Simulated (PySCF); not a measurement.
## Electronic structure of C4H10FNSi in real space

```yaml
atoms:
  - { symbol: C, position_ang: [-1.6567, 0.9985, -1.0047] }
  - { symbol: C, position_ang: [-1.1560, 0.2936, 0.0008] }
  - { symbol: C, position_ang: [-1.7101, -1.0535, 0.3569] }
  - { symbol: Si, position_ang: [0.2878, 0.9105, 1.0475] }
  - { symbol: F, position_ang: [-0.0372, 0.7293, 2.6214] }
  - { symbol: N, position_ang: [1.5983, -0.1698, 0.8200] }
  - { symbol: C, position_ang: [2.1806, -0.4872, -0.4629] }
  - { symbol: H, position_ang: [-2.4786, 0.6382, -1.6058] }
  - { symbol: H, position_ang: [-1.2702, 1.9686, -1.2703] }
  - { symbol: H, position_ang: [-2.0785, -1.0392, 1.3814] }
  - { symbol: H, position_ang: [-0.9254, -1.8063, 0.3036] }
  - { symbol: H, position_ang: [-2.5230, -1.3388, -0.3084] }
  - { symbol: H, position_ang: [0.5174, 2.3453, 0.9025] }
  - { symbol: H, position_ang: [2.2695, -0.2480, 1.5702] }
  - { symbol: H, position_ang: [1.4004, -0.4508, -1.2205] }
  - { symbol: H, position_ang: [2.6043, -1.4933, -0.4430] }
  - { symbol: H, position_ang: [2.9705, 0.2150, -0.7502] }
```

Geometry: GFN2-xTB.

These are results of CAM-B3LYP/def2-SVPD, SCF density, gas phase in PySCF 2.14.0, not measurements.

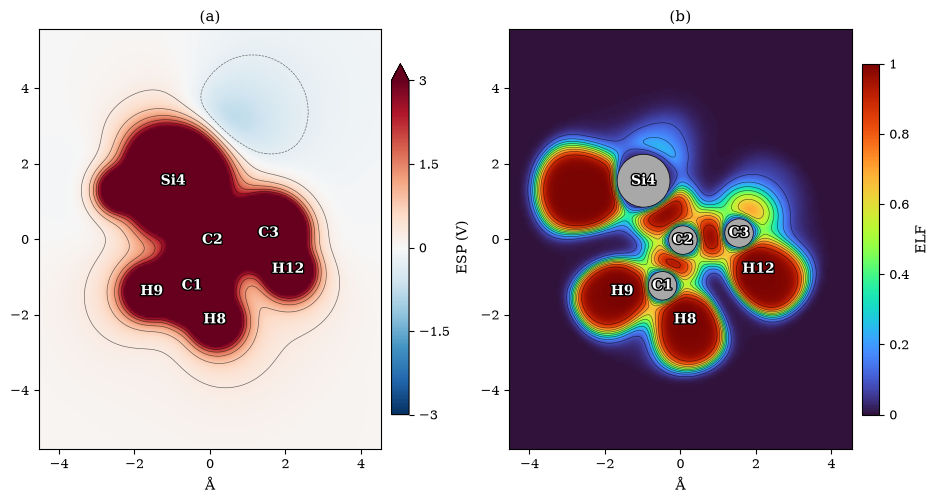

Figure 1. (a) electrostatic potential; (b) ELF on the plane of atoms C1, C2 and C3. Grey discs cover the atomic cores in the ELF map.

> What does the map show?

Atoms in the plane: C, Si and H.
C–C (1.33 Å): the ELF peaks at about 0.95 between the atoms: a multiple bond.
C–Si (1.89 Å): the ELF peaks at about 1 between the atoms; localised, covalent bonding.
C–C (1.50 Å): the ELF peaks at about 0.95 between the atoms: localised, covalent bonding.
In this plane, outside the dense part of the molecule, the potential is most negative (−0.8 V) near F5, which lies off the plane.

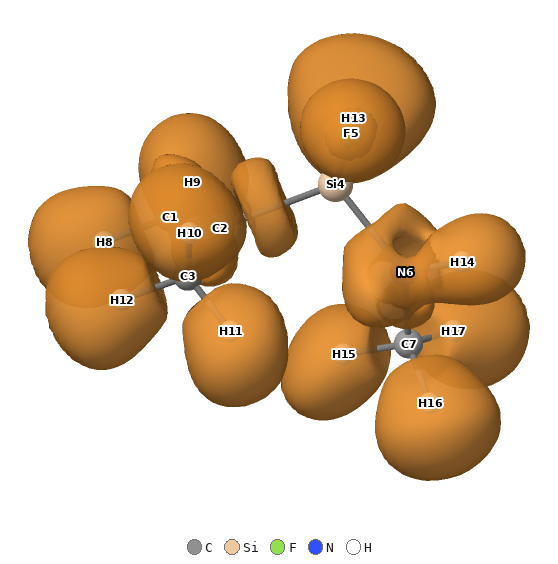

Figure 2. Isosurface of the electron localisation function at 0.75 (orange), seen at an oblique angle. Core shells and regions of very low density are left out.

> Identify the bonds, lone pairs and shells in this picture.

The surface consists of two regions between bonded C–C atoms (shared pairs), one region between bonded C–Si atoms (shared pairs), nine regions around hydrogen nuclei, one region wrapped around F (its lone pairs, merged into a ring or cap) and one joined region spread over several atoms (H, N), in which their bonds and any lone pairs are merged. Along the contacts the grid gives the following. C–N (1.44 Å): the ELF peaks at about 0.95 between the atoms, as expected for a shared electron pair.

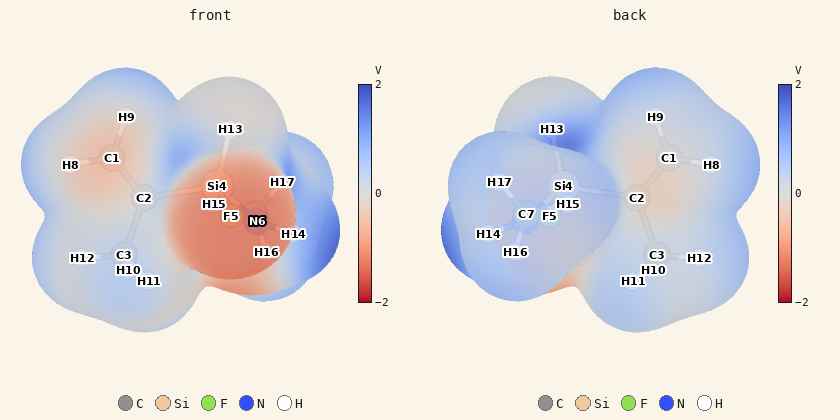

Figure 3. The electrostatic potential painted on the density surface at 0.002 e/bohr³, seen from the front and from behind; red is negative and blue positive.

> Which sites attract a positive test charge, and which a negative one?

A positive charge is drawn to the negative regions and a negative charge to the positive ones. The most negative region (about −1.3 V) lies over F5, the most positive (about +1.6 V) over Si4 and H14.

> What dipole moment does the calculation give?

Its dipole moment is 2.14 D.

Time and hardware: the TDDFT CAM-B3LYP/def2-SVPD run behind this (17 atoms in its input) took 2.3 min of wall time on one thread of Intel Xeon at 2.5 GHz, with a peak memory of 1 GiB. The host was shared with other jobs.
